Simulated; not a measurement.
The crystal is In2S3 (alpha (ferroelectric) quintuple layer).

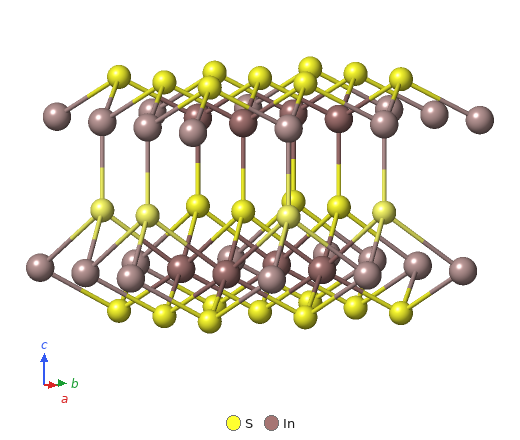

The structure (sulfur yellow, indium brown). 2×2×1 cells are drawn. Some periodic images of atoms are drawn too.

The cell holds 5 atoms: 3 S and 2 In. Its edges and angles: a = 3.928 Å, b = 3.928 Å, c = 36.000 Å, α = 90.0°, β = 90.0°, γ = 120.0°. Vacuum lies along c.

```xyz
5
Lattice="3.9281 0.0000 0.0000 -1.9640 3.4018 0.0000 0.0000 0.0000 36.0000" Properties=species:S:1:pos:R:3
S     0.0000    0.0000   21.1940
In    0.0000    2.2679   20.0487
S     0.0000    2.2679   17.6384
In    1.9640    1.1339   16.0113
S     0.0000    0.0000   14.8060
```

The structure was relaxed with PBE. The runs that relaxed it are not among those shown. PAW set soft_2, made with PBE.

Gaps computed with an electronic-structure code without a self-energy: PBE 1.16 eV and HSE06 2.02 eV.

Estimate the G0W0@PBE gap with 6×6×1 mesh, 572 empty bands, screening to 65 eV, default PAW files.

About 2.32 eV: on its mesh the run moves the gap from 1.16 eV by +1.16 eV. Among the scalar-relativistic levels given, HSE06 is nearest (−0.30 eV). Bands and cutoff are finite, so the gap is not at the basis limit. The miss can reach some tenths of an eV and take either sign; the mesh is an error of its own. The mesh in the plane is coarse for a sheet; gap and any exciton binding can still move on denser ones. The many-body steps are scalar-relativistic: spin-orbit coupling is not in them.

Measured cost of the runs behind these results (In2S3, 5 atoms, cutoff 420 eV), all on 8 threads of Intel Xeon 6975P-C (Granite Rapids), shared host:

| run | level | k-mesh | empty bands | screening cutoff | frequencies | wall time |
| --- | --- | --- | --- | --- | --- | --- |
| SCF and bands | PBE | 6×6×1 | – | – | – | 2.8 s |
| G0W0 | PBE | 6×6×1 | 572 | 65 eV | contour deformation | 2.8 min |
| SCF and bands | HSE06 | 3×3×1 | – | – | – | 31 s |

[Paths, hosts, dates, memory and timing lines, banners, echoed tables and standing remarks are left out of the program output.]

[Logs are printed without paths, hosts, clocks, repeated set-up lines and the standing remarks that a program may print on its own settings, such as how far it seeks lower states.]

[Runs of the session that timed out or met a known fault of the program may be left out.]

[Cells called generated may have been cut or substituted from an entry of the Crystallography Open Database or the Materials Project.]

[Hosts, paths, dates, database ids (printed as entryN), source tags and the programs' standing remarks are cut or masked in the printed files.]
